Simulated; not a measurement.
Geometry relaxation of Zn₈Ga₁₄Cu₂O₃₂ (part 1 of 2)

System: Zn₈Ga₁₄Cu₂O₃₂ (defect cell, 56 atoms in the cell).
Method: DFT, PBEsol, PAW, plane waves.

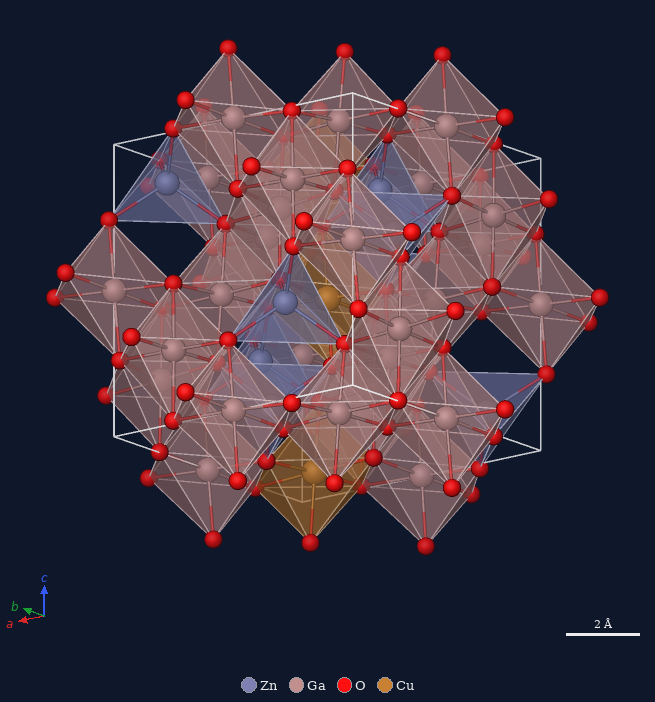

**Figure 1.** The input geometry (polyhedral view of the cell of the calculation, seen at an oblique angle; polyhedra are completed across the faces of the cell).

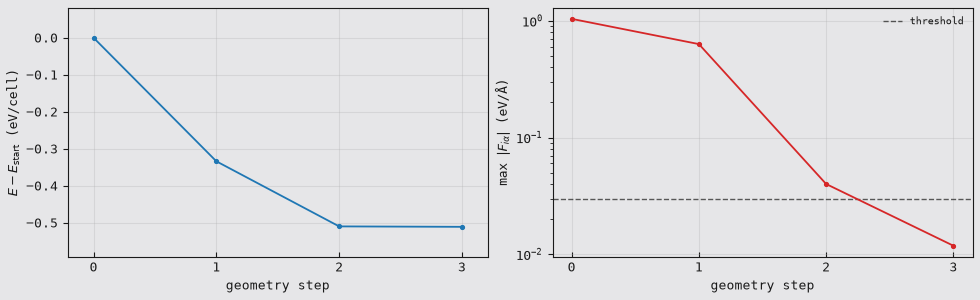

**Figure 2.** Progress of the relaxation, step by step (the first geometry is step 0 here and step 1 in the log).

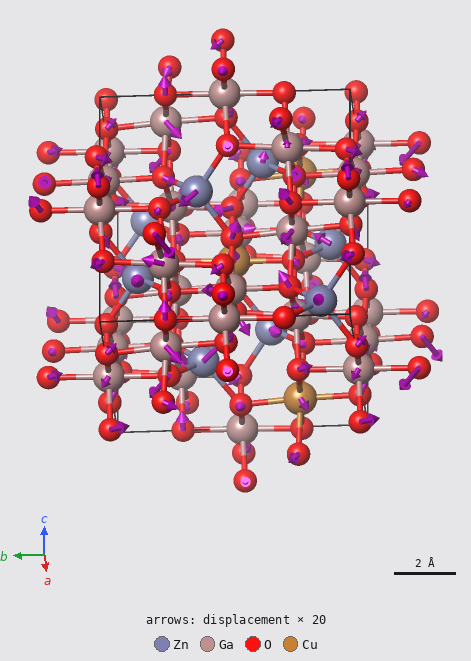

**Figure 3.** The starting structure with the displacements as pink arrows, magnified 20 times (ball-and-stick view of the cell of the calculation, with bonded neighbours outside it, seen at an oblique angle). The largest move is that of Zn6, 0.074 Å. Largest moves by element: Zn 0.074 Å, O 0.073 Å, Ga 0.060 Å, Cu 0.030 Å. The cell stays as it was. Among the contacts that change: Ga20–O43 2.083 → 1.995 Å, Zn6–O36 2.046 → 1.958 Å, O36–Cu56 1.937 → 2.009 Å, Ga10–O26 2.054 → 1.985 Å. Among the angles that change: Zn6–O53–Ga12 125.9° → 121.3°, O36–Zn6–O53 105.0° → 109.2°, Zn6–O53–Ga9 117.5° → 121.6°. Over 3 geometry steps the energy falls by 0.511 eV per cell of the calculation. Largest force component: 1 eV/Å at the start, 0.012 eV/Å at the end. (Atoms are counted from 1 in the order of the input.)

The input that produced these results follows, with the program's output.

### Input
```yaml
crystal:
  lattice:
    - [8.340016, 0.000000, 0.000000]
    - [0.000000, 8.340016, 0.000000]
    - [0.000000, 0.000000, 8.340016]
  atoms:
    - { symbol: Zn, position: [0.878217, 0.377096, 0.376660] }
    - { symbol: Zn, position: [0.380893, 0.874952, 0.378726] }
    - { symbol: Zn, position: [0.378036, 0.375805, 0.873164] }
    - { symbol: Zn, position: [0.127879, 0.124439, 0.126421] }
    - { symbol: Zn, position: [0.875990, 0.875032, 0.874404] }
    - { symbol: Zn, position: [0.630804, 0.630213, 0.122176] }
    - { symbol: Zn, position: [0.624970, 0.121976, 0.623741] }
    - { symbol: Zn, position: [0.122770, 0.621564, 0.627480] }
    - { symbol: Ga, position: [0.499280, 0.999509, 0.002353] }
    - { symbol: Ga, position: [0.749015, 0.001384, 0.252431] }
    - { symbol: Ga, position: [0.999647, 0.500862, 0.998542] }
    - { symbol: Ga, position: [0.250950, 0.753414, 0.004509] }
    - { symbol: Ga, position: [0.998825, 0.000264, 0.499468] }
    - { symbol: Ga, position: [0.247422, 0.248218, 0.501862] }
    - { symbol: Ga, position: [0.247219, 0.494080, 0.249212] }
    - { symbol: Ga, position: [0.501018, 0.251363, 0.247276] }
    - { symbol: Ga, position: [0.749045, 0.747295, 0.498799] }
    - { symbol: Ga, position: [0.249495, 0.001808, 0.749367] }
    - { symbol: Ga, position: [0.751781, 0.503075, 0.750082] }
    - { symbol: Ga, position: [0.003013, 0.746049, 0.250052] }
    - { symbol: Ga, position: [0.000342, 0.249848, 0.749021] }
    - { symbol: Ga, position: [0.502938, 0.749329, 0.750606] }
    - { symbol: O, position: [0.512261, 0.011213, 0.240407] }
    - { symbol: O, position: [0.739709, 0.237410, 0.242123] }
    - { symbol: O, position: [0.509462, 0.242040, 0.011492] }
    - { symbol: O, position: [0.741294, 0.012814, 0.006495] }
    - { symbol: O, position: [0.010104, 0.509101, 0.240416] }
    - { symbol: O, position: [0.239196, 0.737925, 0.241212] }
    - { symbol: O, position: [0.014935, 0.738908, 0.008586] }
    - { symbol: O, position: [0.238453, 0.512520, 0.009318] }
    - { symbol: O, position: [0.009955, 0.014521, 0.739052] }
    - { symbol: O, position: [0.235566, 0.238829, 0.736929] }
    - { symbol: O, position: [0.016467, 0.237419, 0.510665] }
    - { symbol: O, position: [0.237012, 0.013099, 0.514568] }
    - { symbol: O, position: [0.264379, 0.259346, 0.259288] }
    - { symbol: O, position: [0.487091, 0.491803, 0.264866] }
    - { symbol: O, position: [0.489000, 0.260872, 0.490046] }
    - { symbol: O, position: [0.264825, 0.490134, 0.487269] }
    - { symbol: O, position: [0.515687, 0.508266, 0.743488] }
    - { symbol: O, position: [0.737441, 0.739133, 0.740476] }
    - { symbol: O, position: [0.511591, 0.738357, 0.511298] }
    - { symbol: O, position: [0.737041, 0.512234, 0.508582] }
    - { symbol: O, position: [0.754326, 0.764958, 0.263140] }
    - { symbol: O, position: [0.986502, 0.985993, 0.261714] }
    - { symbol: O, position: [0.987895, 0.760038, 0.489963] }
    - { symbol: O, position: [0.760374, 0.988633, 0.483785] }
    - { symbol: O, position: [0.760221, 0.259584, 0.760216] }
    - { symbol: O, position: [0.986534, 0.488812, 0.760522] }
    - { symbol: O, position: [0.989679, 0.262431, 0.988265] }
    - { symbol: O, position: [0.762964, 0.489700, 0.989356] }
    - { symbol: O, position: [0.261173, 0.764807, 0.763468] }
    - { symbol: O, position: [0.486676, 0.992922, 0.759838] }
    - { symbol: O, position: [0.481855, 0.756916, 0.990004] }
    - { symbol: O, position: [0.261594, 0.990972, 0.986866] }
    - { symbol: Cu, position: [0.749858, 0.251354, 0.002818] }
    - { symbol: Cu, position: [0.498637, 0.500413, 0.496702] }
  symmetry: { detect: false }
kpoints:
  mp_grid: { grid: [1, 1, 1], shift: [0.25, 0.25, 0.25] }
hamiltonian:
  xc: pbesol
scf:
  occupations: { method: fermi_dirac, width: 0.01 }
relax:
  f_tol: 0.03
  max_steps: 80
  escape_saddle: false
  adjacent_minimum: "off"
output:
  forces: true
  eigenvalues: true
  populations: true
```

Launched with:
```bash
dft run in.yaml --threads 8 --pin off --max-ram 13300MiB --runs-dir r --events-out ev --progress --plain
```

### Log
```
Pseudopotentials: kind: paw
Functional definition: PBEsol
  exchange = pbesol_x
  correlation = pbesol_c
Crystal: 56 atoms, lattice volume = 580.097 Å³
Basis set: ecut = 420 eV, 11363 PW (Γ), exchange–correlation on 120×120×120 points (8 copies of the dense FFT grid, shifted against one another)
Bands: 310, of which v1, the nominal top of the filled ones, is band 254 counted from 1 (253 counted from 0)
Symmetry: 1 space group operations
k-points: 1
Non-local potential: Zn, projectors of the file, l = 0: 2, l = 1: 2, l = 2: 3, l = 3: 1
Non-local potential: Ga, projectors of the file, l = 0: 2, l = 1: 2, l = 2: 3, l = 3: 1
Non-local potential: O, projectors of the file, l = 0: 2, l = 1: 2, l = 2: 1
Non-local potential: Cu, projectors of the file, l = 0: 3, l = 1: 2, l = 2: 3, l = 3: 1
PAW form: soft (Blöchl's): semilocal exchange-correlation on the pseudo side does not see the compensation charge
PAW frozen core: Zn, regenerated for the run's functional, and the local potential with it (the file was generated under x = pbe(κ = 0.804, μ = 0.2195149727645171), c = pbe(β = 0.06672455060314922))
PAW frozen core: Ga, regenerated for the run's functional, and the local potential with it (the file was generated under x = pbe(κ = 0.804, μ = 0.2195149727645171), c = pbe(β = 0.06672455060314922))
PAW frozen core: O, regenerated for the run's functional, and the local potential with it (the file was generated under x = pbe(κ = 0.804, μ = 0.2195149727645171), c = pbe(β = 0.06672455060314922))
PAW frozen core: Cu, regenerated for the run's functional, and the local potential with it (the file was generated under x = pbe(κ = 0.804, μ = 0.2195149727645171), c = pbe(β = 0.06672455060314922))
PAW one-centre angular grid: Zn, 590 points (default); XC on 64 Gauss nodes
PAW one-centre angular grid: Ga, 590 points (default); XC on 64 Gauss nodes
PAW one-centre angular grid: O, 110 points (default); XC on 64 Gauss nodes
PAW one-centre angular grid: Cu, 590 points (default); XC on 64 Gauss nodes
Initial density: superposition of atomic densities (neutral atoms: chi_scale 0, normalization atom), corrected by the library's trained network
Initial wavefunctions: pseudopotential atomic-orbital guess
Functional: x = pbesol(κ = 0.804, μ = 0.12345679012345678), c = pbesol(β = 0.046)
SCF iter   1: F=—  HF=-109790.077139 eV  |F-HF|=—  |Δ(HF+E_count)|=         —  Δρ=2.60e-2  dr2=3.40e0  ethr=1.77e-3  ⟨swp⟩=6.0  Hψ=1102  notcnv=0  defer=34
preconditioner: auto → LDOS  [metal: Δε(μ)=0.012 eV  Ē_g=15.883 eV  σ=0.010 eV  W_gap=0.29  n_scr=178 (ndim 8)  ℏωp=34.2 eV  f_vac=0.028  D(μ)=101.34/eV (n_scr^D=1742)  β→1.0]
SCF iter   2: F=—  HF=-109790.223492 eV  |F-HF|=—  |Δ(HF+E_count)|=   1.46e-1  Δρ=3.52e-2  dr2=4.44e0  ethr=6.69e-4  ⟨swp⟩=2.0  Hψ=615  notcnv=0  defer=50
preconditioner: auto → Resta (q_TF=auto, 2.669 Å⁻¹)  ε∞=5.6  [insulator: Δε(μ)=0.115 eV  Ē_g=15.962 eV  σ=0.010 eV  W_gap=0.99  n_scr=178 (ndim 8)  ℏωp=34.2 eV  f_vac=0.025  D(μ)=1.26/eV (n_scr^D=0)  ε∞_Penn≈5.6  β→0.5]
SCF iter   3: F=—  HF=-109789.783453 eV  |F-HF|=—  |Δ(HF+E_count)|=   4.40e-1  Δρ=6.16e-2  dr2=2.73e1  ethr=6.69e-4  ⟨swp⟩=2.0  Hψ=313  notcnv=0  defer=50  recentre
SCF iter   4: F=—  HF=-109790.204982 eV  |F-HF|=—  |Δ(HF+E_count)|=   4.22e-1  Δρ=6.97e-2  dr2=3.40e1  ethr=6.69e-4  ⟨swp⟩=3.0  Hψ=359  notcnv=0  defer=50
SCF iter   5: F=—  HF=-109789.529214 eV  |F-HF|=—  |Δ(HF+E_count)|=   6.76e-1  Δρ=4.51e-2  dr2=1.48e1  ethr=6.69e-4  ⟨swp⟩=2.0  Hψ=266  notcnv=0  defer=50
SCF iter   6: F=—  HF=-109789.608267 eV  |F-HF|=—  |Δ(HF+E_count)|=   7.91e-2  Δρ=6.10e-2  dr2=2.68e1  ethr=6.69e-4  ⟨swp⟩=1.0  Hψ=260  notcnv=0  defer=50
SCF iter   7: F=—  HF=-109789.437284 eV  |F-HF|=—  |Δ(HF+E_count)|=   1.71e-1  Δρ=2.09e-2  dr2=3.04e0  ethr=6.69e-4  ⟨swp⟩=1.0  Hψ=260  notcnv=0  defer=50
SCF iter   8: F=—  HF=-109789.482071 eV  |F-HF|=—  |Δ(HF+E_count)|=   4.48e-2  Δρ=2.50e-2  dr2=3.83e0  ethr=5.98e-4  ⟨swp⟩=1.0  Hψ=357  notcnv=0  defer=50
SCF iter   9: F=—  HF=-109789.435953 eV  |F-HF|=—  |Δ(HF+E_count)|=   4.61e-2  Δρ=3.78e-2  dr2=1.05e1  ethr=5.98e-4  ⟨swp⟩=1.0  Hψ=260  notcnv=0  defer=50  recentre
SCF iter  10: F=—  HF=-109789.565521 eV  |F-HF|=—  |Δ(HF+E_count)|=   1.30e-1  Δρ=5.78e-2  dr2=2.46e1  ethr=5.98e-4  ⟨swp⟩=1.0  Hψ=260  notcnv=0  defer=50
SCF iter  11: F=—  HF=-109789.420835 eV  |F-HF|=—  |Δ(HF+E_count)|=   1.45e-1  Δρ=2.94e-2  dr2=6.38e0  ethr=5.98e-4  ⟨swp⟩=1.0  Hψ=260  notcnv=0  defer=50
SCF iter  12: F=—  HF=-109789.483145 eV  |F-HF|=—  |Δ(HF+E_count)|=   6.23e-2  Δρ=4.63e-2  dr2=1.59e1  ethr=5.98e-4  ⟨swp⟩=1.0  Hψ=260  notcnv=0  defer=50  recentre
SCF iter  13: F=—  HF=-109789.423773 eV  |F-HF|=—  |Δ(HF+E_count)|=   5.94e-2  Δρ=2.58e-2  dr2=4.86e0  ethr=5.98e-4  ⟨swp⟩=1.0  Hψ=357  notcnv=0  defer=50
SCF iter  14: F=—  HF=-109789.411266 eV  |F-HF|=—  |Δ(HF+E_count)|=   1.25e-2  Δρ=1.82e-2  dr2=2.44e0  ethr=5.98e-4  ⟨swp⟩=1.0  Hψ=260  notcnv=0  defer=50
SCF iter  15: F=—  HF=-109789.422248 eV  |F-HF|=—  |Δ(HF+E_count)|=   1.10e-2  Δρ=2.91e-2  dr2=6.24e0  ethr=4.81e-4  ⟨swp⟩=1.0  Hψ=260  notcnv=0  defer=50  recentre
SCF iter  16: F=—  HF=-109789.406388 eV  |F-HF|=—  |Δ(HF+E_count)|=   1.59e-2  Δρ=1.45e-3  dr2=1.05e-2  ethr=4.81e-4  ⟨swp⟩=1.0  Hψ=260  notcnv=0  defer=50
SCF iter  17: F=—  HF=-109789.407469 eV  |F-HF|=—  |Δ(HF+E_count)|=   1.08e-3  Δρ=8.83e-3  dr2=5.68e-1  ethr=2.07e-6  ⟨swp⟩=1.0  Hψ=260  notcnv=0  defer=50
SCF iter  18: F=—  HF=-109789.406845 eV  |F-HF|=—  |Δ(HF+E_count)|=   6.24e-4  Δρ=6.97e-3  dr2=3.57e-1  ethr=2.07e-6  ⟨swp⟩=1.0  Hψ=260  notcnv=0  defer=50
SCF iter  19: F=—  HF=-109789.406104 eV  |F-HF|=—  |Δ(HF+E_count)|=   7.41e-4  Δρ=1.73e-3  dr2=2.19e-2  ethr=2.07e-6  ⟨swp⟩=1.0  Hψ=260  notcnv=0  defer=50
SCF iter  20: F=—  HF=-109789.406058 eV  |F-HF|=—  |Δ(HF+E_count)|=   4.66e-5  Δρ=6.37e-4  dr2=2.89e-3  ethr=2.07e-6  ⟨swp⟩=1.0  Hψ=260  notcnv=0  defer=50
relax step   1: F+E_penalty+E_count = -109789.40604897 eV  Δ(F+E_penalty+E_count) = +0.000e0 eV  max|allowed force component| = 1.040e0 eV/Å  Δτ_max = 0.0000 Å  (28 SCF iters, dr2 threshold 2.25e-5 eV, accepted)
Initial density: handed on by an earlier stage of this run
Initial wavefunctions: those handed on with the density
preconditioner: auto → LDOS  [insulator: Δε(μ)=0.039 eV  Ē_g=15.938 eV  σ=0.010 eV  W_gap=0.75  n_scr=178 (ndim 8)  ℏωp=34.2 eV  f_vac=0.024  D(μ)=49.11/eV (n_scr^D=586)  ε∞_Penn≈5.6  β→1.0]
relax step   2: F+E_penalty+E_count = -109789.74003385 eV  Δ(F+E_penalty+E_count) = -3.340e-1 eV  max|allowed force component| = 6.318e-1 eV/Å  Δτ_max = 0.0366 Å  (66 SCF iters, dr2 threshold 6.76e-5 eV, accepted)
preconditioner: auto → LDOS  [insulator: Δε(μ)=0.059 eV  Ē_g=15.938 eV  σ=0.010 eV  W_gap=0.90  n_scr=178 (ndim 8)  ℏωp=34.2 eV  f_vac=0.025  D(μ)=21.67/eV (n_scr^D=170)  ε∞_Penn≈5.6  β→1.0]
```

Time and hardware: the PBEsol relaxation behind this (56 atoms in its input) took 57 s (wall time) on 8 threads of Intel Xeon Platinum 8488C. The host was shared, so the time is rough. The program was a development build.
